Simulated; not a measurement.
```sh
dft run in.yaml --threads 2 --pin off --events-out ev --progress --plain --max-ram 4352MiB
```

```yaml
crystal:
  periodic: [false, false, false]
  atoms:
    - {symbol: O, position_ang: [0.628081, -0.260817, -1.669761]}
    - {symbol: C, position_ang: [0.127004, -0.646019, -0.628247]}
    - {symbol: S, position_ang: [-0.891296, 1.165342, 1.112097]}
    - {symbol: H, position_ang: [0.723722, -0.853271, 0.275541]}
    - {symbol: H, position_ang: [-0.921158, -0.986063, -0.568330]}
    - {symbol: H, position_ang: [0.333645, 1.580828, 1.478701]}
basis:
  gaussian: {orbitals: "def2-TZVPPD.json"}
total_charge: -1
hamiltonian: {xc: {name: B3LYP}, dispersion: d4}
```

What structure does this define?

Formula CH₃OS⁻. Judged by distances it falls into 2 fragments: CH2O, HS. The point group is C1. Coordination: 1 C trigonal planar.

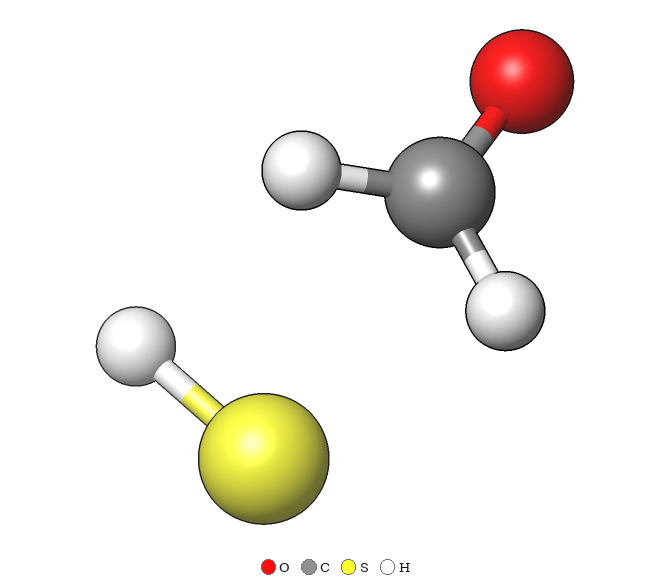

The B3LYP-D4/def2-TZVPPD run behind this (6 atoms in its input) needed 2.1 s of wall time on 2 threads of Arm Neoverse V2. The host was shared with other jobs. The program was a development build.
